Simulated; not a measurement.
CH₈BNSi (SMILES BN[SiH2]C)

Input file:

```
crystal:
  periodic: [false, false, false]
  atoms:
    - {symbol: B, position_ang: [0.040197, -0.357235, 2.177726]}
    - {symbol: N, position_ang: [0.646581, -0.397853, 0.919301]}
    - {symbol: Si, position_ang: [0.345571, 0.680703, -0.425101]}
    - {symbol: C, position_ang: [-0.624990, -0.156373, -1.778540]}
    - {symbol: H, position_ang: [0.329617, -1.174904, 3.004921]}
    - {symbol: H, position_ang: [-0.765375, 0.500175, 2.406340]}
    - {symbol: H, position_ang: [1.320917, -1.135617, 0.766559]}
    - {symbol: H, position_ang: [1.658078, 1.126536, -0.970057]}
    - {symbol: H, position_ang: [-0.393213, 1.845386, 0.118751]}
    - {symbol: H, position_ang: [-0.784013, 0.528455, -2.615854]}
    - {symbol: H, position_ang: [-0.095331, -1.033505, -2.158947]}
    - {symbol: H, position_ang: [-1.601238, -0.480967, -1.411098]}
basis:
  gaussian: {orbitals: def2-TZVPP}
hamiltonian: {xc: pbe0, dispersion: d4}
output: {orbitals: {seedname: orbitals}}
```

Run with:

```sh
dft run in.yaml --threads 2 --pin off --events-out ev --progress --plain --max-ram 32768MiB --backend cpu
```

Geometry: PBE0-D4/def2-TZVP.

Method: RKS PBE0-D4/def2-TZVPP.

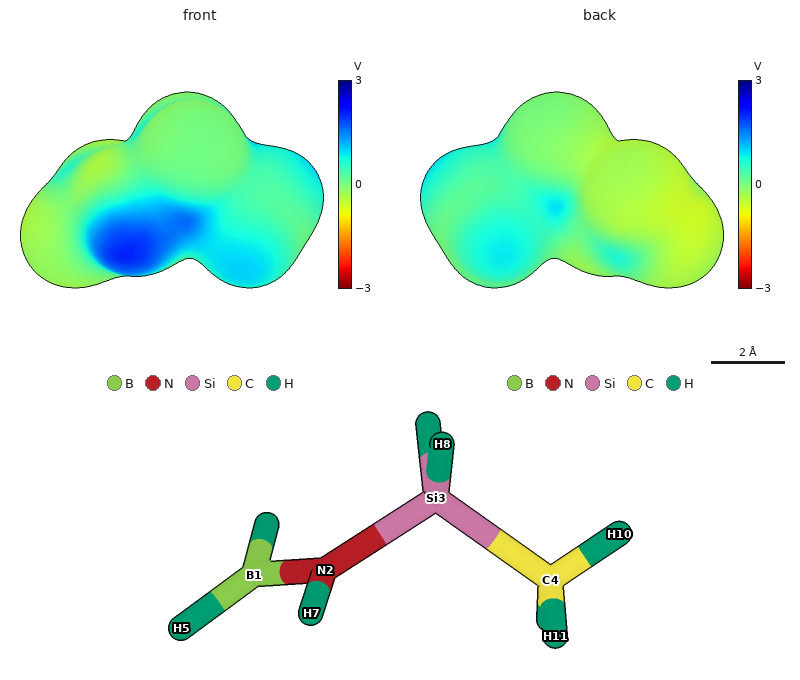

Figure 1. The molecular electrostatic potential painted on the density surface at 0.002 e/bohr³, seen from the front and from behind; red is negative and blue positive. The bare structure is drawn below in the same view.

Describe the electrostatic potential map.

Answer. The most negative region (about −0.6 V) lies over H6, the most positive (about +2.0 V) over H7.

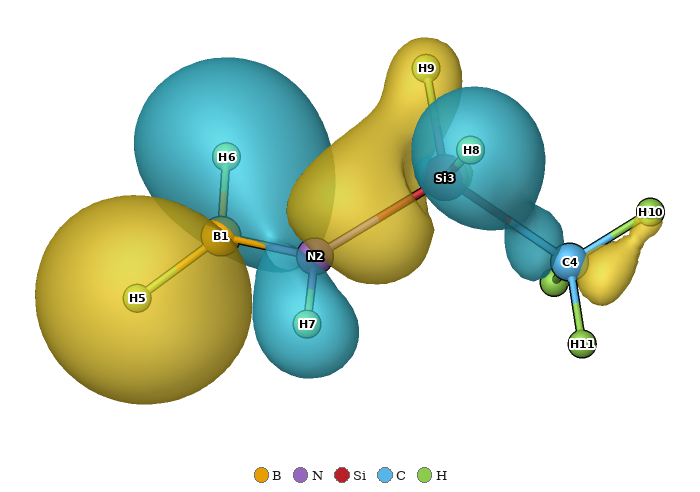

Figure 2. The HOMO−1 at ±0.08 Å⁻³ᐟ² (yellow and cyan are the two phases), seen across its widest extent.

Where does this orbital lie, and at what energy?

Answer. Its weight (Hirshfeld) is mainly on B1 (about 30 %), H5 (about 25 %), H6 (about 20 %), N2 (about 10 %) and Si3 (about 5 %). Its energy is −8.73 eV.

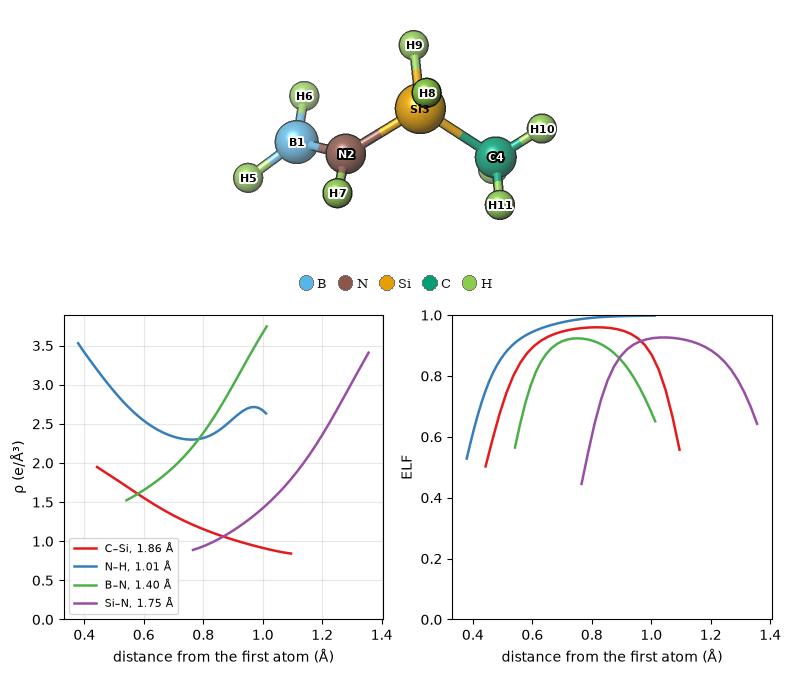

Figure 3. Total electron density and electron localisation function along straight lines between neighbouring atoms. The curves leave out the atomic cores. The structure is drawn too.

What can be read from the curves?

Answer. C–Si (1.86 Å): the density is about 0.98 e/Å³ at the midpoint; the ELF peaks at about 0.95 between the atoms; a shared electron pair.
N–H (1.01 Å): ρ is about 2.9 e/Å³ halfway; the ELF climbs to about 1 towards the hydrogen, as it does in any bond to H: a covalent bond by its length.
B–N (1.40 Å): ρ at the midpoint is about 1.9 e/Å³; the ELF peaks at about 0.90 between the atoms: a polar covalent bond.
Si–N (1.75 Å): the density is about 1.1 e/Å³ at the midpoint; the ELF peaks at about 0.95 between the atoms: a shared but strongly polarised pair.

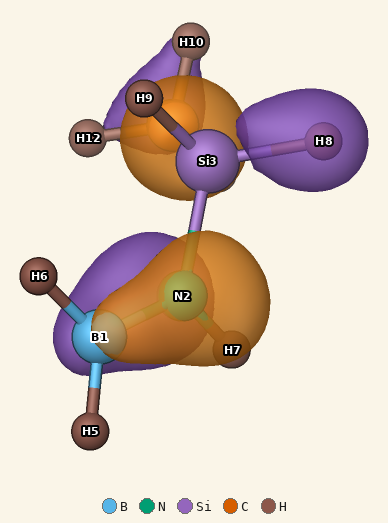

Figure 4. The HOMO at ±0.15 Å⁻³ᐟ² (orange and purple are the two phases), seen at an oblique angle.

What is the character of this orbital?

Answer. By Hirshfeld shares it lies mainly on N2 (about 40 %), C4 (about 15 %), Si3 (about 15 %), B1 (about 10 %) and H8 (about 10 %). Its energy is −8.29 eV.

Time and hardware: the PBE0-D4/def2-TZVPP single point behind this (12 atoms in its input) needed 5 s (wall time) on 2 threads (processor not recorded). The program was a development build.
